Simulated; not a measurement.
## Two runs on C$_{4}$H$_{12}$O$_{4}$

System: C$_{4}$H$_{12}$O$_{4}$, charge +1, multiplicity 2.
Method of run 1: UKS PBE-D4/def2-TZVPP.

The geometry comes from this level: PBE0-D4/def2-TZVP. Text and figures count atoms from 1; the logs count them from 0 in places.

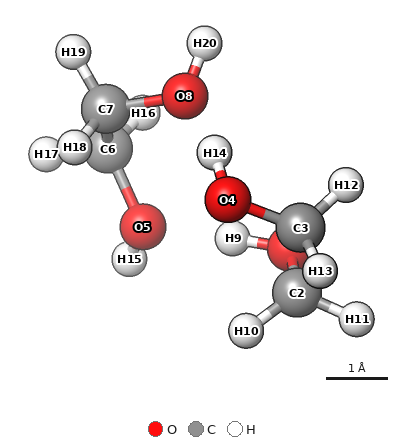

Fig. 1: The input geometry (ball-and-stick view, seen at a tilt; atoms are numbered from 1 in the order of the input).

Input, run 1:
```yaml
crystal:
  periodic: [false, false, false]
  atoms:
    - { symbol: O, position_ang: [-0.87737294, -0.99858352, -1.21993172] }
    - { symbol: C, position_ang: [0.11386366, -1.1157885, -2.07241789] }
    - { symbol: C, position_ang: [0.85216483, 0.50514291, -2.34455513] }
    - { symbol: O, position_ang: [1.56759329, 0.83001947, -1.29174468] }
    - { symbol: O, position_ang: [-0.16493593, -1.408381, 1.22518284] }
    - { symbol: C, position_ang: [-0.34295083, -0.43197683, 2.25735049] }
    - { symbol: C, position_ang: [0.50639647, 0.76715923, 1.93942724] }
    - { symbol: O, position_ang: [0.09585722, 1.39966225, 0.72412614] }
    - { symbol: H, position_ang: [-0.59502063, -1.13050466, -0.25818811] }
    - { symbol: H, position_ang: [0.9930727, -1.67607388, -1.74827748] }
    - { symbol: H, position_ang: [-0.22574806, -1.29654673, -3.09381039] }
    - { symbol: H, position_ang: [-0.05783884, 1.07905589, -2.53167877] }
    - { symbol: H, position_ang: [1.46679905, 0.27912832, -3.21632864] }
    - { symbol: H, position_ang: [1.00115477, 1.20214214, -0.54987242] }
    - { symbol: H, position_ang: [-0.45696536, -2.26825673, 1.54377602] }
    - { symbol: H, position_ang: [-1.39980696, -0.15584947, 2.33473445] }
    - { symbol: H, position_ang: [-0.01741204, -0.84699624, 3.21525151] }
    - { symbol: H, position_ang: [1.54486816, 0.46148735, 1.79814072] }
    - { symbol: H, position_ang: [0.47073788, 1.47609014, 2.7695102] }
    - { symbol: H, position_ang: [-0.52943644, 2.10862985, 0.89610561] }
magnetization:
  spin_polarized: true
  initial_magnetization: 1
total_charge: 1
basis:
  gaussian: { orbitals: def2-TZVPP }
hamiltonian:
  xc: pbe
  dispersion: d4
```

Command:
```bash
dft run input.yaml --threads 8 --pin off --max-ram 22528MiB --backend cpu --events-out ev --progress --plain --runs-dir out
```

Hardware: 8 threads of Intel Xeon @ 2.50GHz (Skylake/Cascade Lake), 189 GiB of memory available, shared host.

Output (run 1):
```
Engine: dft, x86_64-unknown-linux-gnu
Functional definition: PBE
  parameter kappa = 0.804
  parameter beta = 0.06672455060314922
  exchange = pbe_x(kappa = kappa, mu = beta*pi^2/3)
  correlation = pbe_c(beta = beta)
2032 factors; their error is unknown
mean field evaluation 1: about -12488.2814 eV, gradient 8.4e1 eV
mean field evaluation 2: about -12424.0952 eV, gradient 1.5e2 eV
mean field evaluation 4: about -12513.9838 eV, gradient 1.1e1 eV
mean field evaluation 8: about -12514.4279 eV, gradient 2.7e-1 eV
mean field evaluation 16: about -12514.3776 eV, gradient 2.6e-3 eV
mean field evaluation 32: about -12514.2615 eV, gradient 3.9e0 eV
mean field -12514.37753733 eV, -459.8948919470 hartree, gradient 2.9e-5 eV, S^2 0.751409; 2 other end points of the search recorded, 0 dependent functions left out
reference -12514.37758579 eV, -459.8948937278 hartree; 34, 33 occupied and 382, 383 virtual orbitals, 2032 factors
Total energy: -12514.72202107 eV, -459.9075514912 hartree
```

For run 2 the input was changed thus:
```diff
-  xc: pbe
+  xc: { name: B3LYP }
```

Predict how the results change.

The total energies belong to different methods, so their difference says nothing on which is more stable or more accurate. The functional changes from PBE to B3LYP.

Output (run 2):
```
Engine: dft, x86_64-unknown-linux-gnu
Functional definition: B3LYP
  parameter a0 = 0.2
  parameter ax = 0.72
  parameter ac = 0.81
  exchange = (1 - a0 - ax)*slater_x + ax*b88_x + a0*exact_x
  correlation = (1 - ac)*vwn_rpa_c + ac*lyp_c
2032 factors; their error is unknown
mean field evaluation 1: about -12508.2036 eV, gradient 7.7e1 eV
mean field evaluation 2: about -12484.2476 eV, gradient 1.1e2 eV
mean field evaluation 4: about -12528.8957 eV, gradient 5.8e0 eV
mean field evaluation 8: about -12529.0302 eV, gradient 2.0e-1 eV
mean field evaluation 16: about -12529.0150 eV, gradient 1.1e-2 eV
mean field -12529.01495200 eV, -460.4328070146 hartree, gradient 4.3e-5 eV, S^2 0.753800; 0 other end points of the search recorded, 0 dependent functions left out
reference -12529.01526234 eV, -460.4328184194 hartree; 34, 33 occupied and 382, 383 virtual orbitals, 2032 factors
Total energy: -12529.55104084 eV, -460.4525079160 hartree
```

The two runs side by side:

```csv
quantity,run 1,run 2
outcome,converged,converged
total energy (hartree),−459.907551,−460.452508
⟨S²⟩,0.751,0.754
basis functions,416,416
wall time (shared host),35 s,42 s
```
